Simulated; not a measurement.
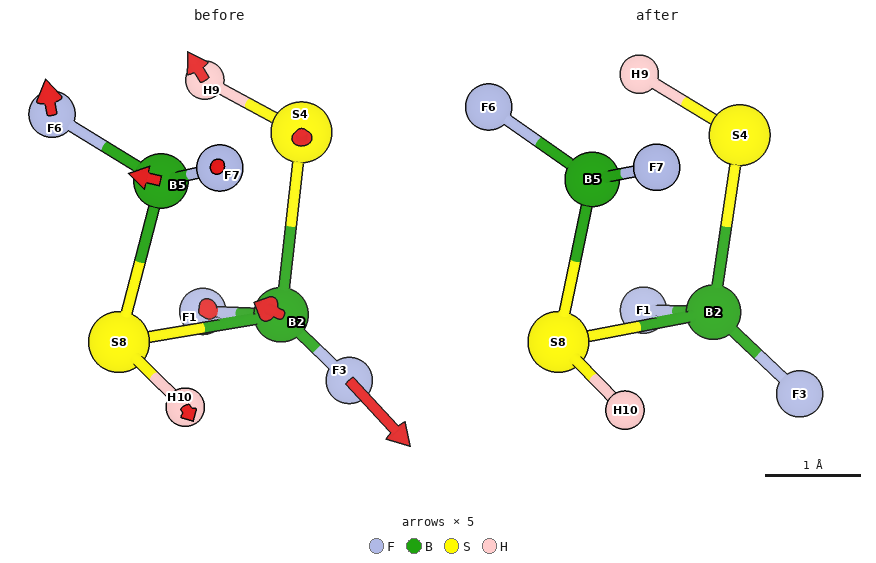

The structure of B$_{2}$H$_{2}$S$_{2}$F$_{4}$ (multiplicity 3) before (left) and after (right) a relaxation, at one scale. The red arrows give the displacements, magnified 5 times.

The picture is a ball-and-stick view, seen from a free direction.

These are results of UKS wB97/def2-SVP, not measurements.

Input
```yaml
crystal:
  periodic: [false, false, false]
  atoms:
    - {symbol: F, position_ang: [1.151260, -1.080009, 1.905132]}
    - {symbol: B, position_ang: [0.293510, -1.253974, 0.442301]}
    - {symbol: F, position_ang: [0.356070, -2.199940, 0.131849]}
    - {symbol: S, position_ang: [-1.383081, -0.182307, 0.679871]}
    - {symbol: B, position_ang: [-0.424805, 1.135728, -0.706648]}
    - {symbol: F, position_ang: [-0.116841, 2.275351, 0.056624]}
    - {symbol: F, position_ang: [-1.175114, 1.075962, -1.686661]}
    - {symbol: S, position_ang: [1.284282, 0.291806, -0.629399]}
    - {symbol: H, position_ang: [-0.950832, 0.647899, 1.725802]}
    - {symbol: H, position_ang: [1.143418, -0.355102, -1.735509]}
basis:
  gaussian: {orbitals: def2-SVP, final_grid: {core_spheres: 20, valence_spheres: 16, degree: 47}}
magnetization: {spin_polarized: true, initial_magnetization: 2}
hamiltonian: {xc: {name: wB97}}
relax: {f_tol: 0.001, max_steps: 2}
```

Run as
```bash
dft run in.yaml --threads 4 --pin off --events-out ev --progress --plain --max-ram 11315MiB
```

**Describe what moved and what it gained.**

The relaxation stopped without meeting its thresholds, so the last structure isn't shown to be converged. The input was poor on purpose: steps. F3 moves most after the best rigid fit: 0.19 Å. Largest moves by element: F 0.19 Å, B 0.09 Å, H 0.07 Å, S 0.05 Å. Some distances before and after: B2–F3 0.998 → 1.250 Å, F1–B2 1.705 → 1.567 Å, S4–B5 2.140 → 2.207 Å, B5–F7 1.236 → 1.292 Å. Among the angles between lasting bonds that change: F6–B5–S8 98.1° → 103.9°, F1–B2–S8 97.1° → 100.5°, F3–B2–S4 126.6° → 123.5°. Over 1 geometry step the energy falls by 593.6 kJ/mol. Largest force component: 41 eV/Å at the start, 5.3 eV/Å at the end. Cost: 27 s on 4 threads of Arm Neoverse V2, with other jobs on the host.
